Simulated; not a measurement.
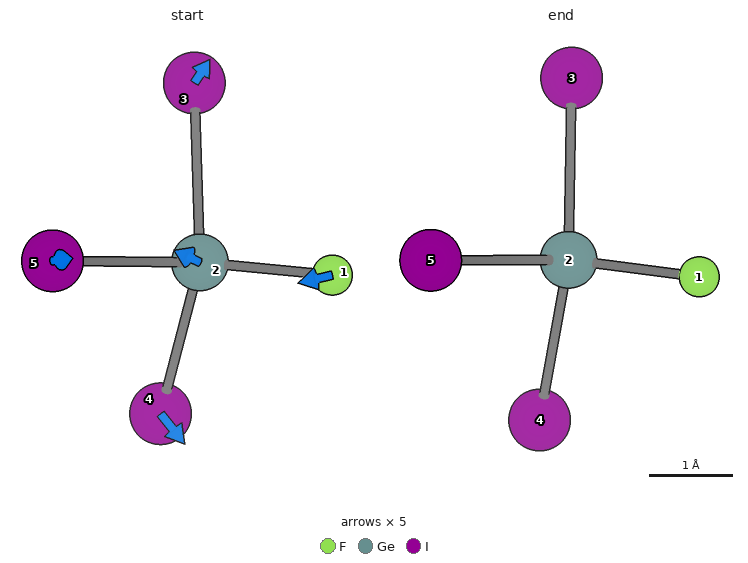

The structure of GeI3F (coarse preliminary run) before (left) and after (right) a relaxation, at one scale. The blue arrows give the displacements, magnified 5 times.

Style: ball-and-stick. Shown from a free direction.

The start comes from a force field.

Computed with RKS PBE-D4/def2-SVP. Settings: force threshold 0.03 eV/Å; at most 200 steps.

Q: Summarise the run.

A: The largest move after the best rigid fit is that of I4, 0.098 Å. Largest moves by element: I 0.098 Å, F 0.090 Å, Ge 0.079 Å. Among the contacts that change: Ge2–I4 2.473 → 2.519 Å, Ge2–I5 2.540 → 2.519 Å, F1–Ge2 1.759 → 1.752 Å, Ge2–I3 2.515 → 2.519 Å. Among the angles between lasting bonds that change: F1–Ge2–I4 111.7° → 107.0°, F1–Ge2–I5 110.8° → 106.9°, I3–Ge2–I4 108.2° → 111.9°. After 2 accepted moves (3 points after the start) the energy has fallen by 5.12 kJ/mol. Largest force component: 0.57 eV/Å at the start, 0.03 eV/Å at the end. The line search rejected the trial step at point 1 of the run, counted from 0. The run took 14 s on 4 threads of Intel Xeon @ 2.50GHz, with other jobs on the host.
